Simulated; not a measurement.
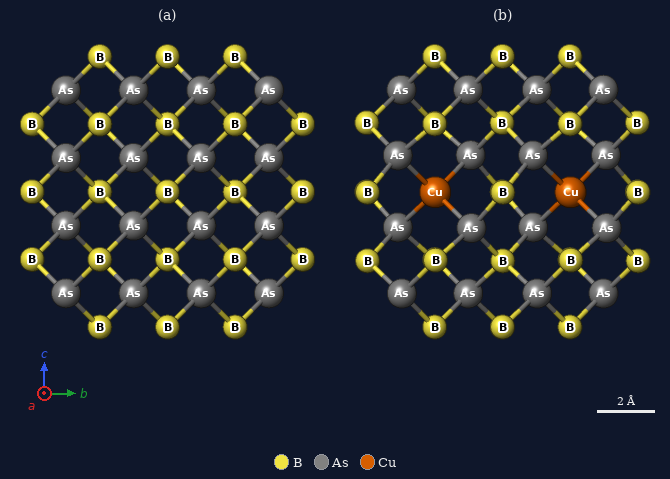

Left: perfect BAs. Right: the same region with a pair of point defects, after relaxing the atoms in a supercell of 64 sites. Style: ball-and-stick. Shown: the atoms within 5.4 Å of one point, in a slice 5.0 Å thick across the line of sight, along the a axis.

Method: DFT, PBEsol, PAW, plane waves. (plane-wave cutoff 420 eV; k-point mesh 1 × 1 × 1; mesh shifted by (0.25, 0.25, 0.25); collinear spin) Fermi-Dirac smearing of 0.01 eV. The axes drawn are those of the host's conventional cell.

> Which defect is it?

Two boron atoms are replaced by copper, the two sites 4.8 Å apart.

The charge state of the cell is 0.

> How does the lattice respond?

One site: in the host the B atom has 4 As at 2.06 Å; the Cu atom ends with 4 As at 2.19 to 2.23 Å. The other site: in the host the B atom has 4 As at 2.06 Å; the Cu atom ends with 4 As at 2.19 to 2.23 Å. Of the host's atoms, an arsenic atom moves furthest from its site, by 0.16 Å. The cell ends without a net magnetic moment.

Time and hardware: the PBEsol relaxation behind this (64 atoms in its input) took 8.4 s (wall time) on one NVIDIA GB200 GPU, with 8 threads of Arm Neoverse V2. The machine was shared, so the time is rough. The program was a development build.
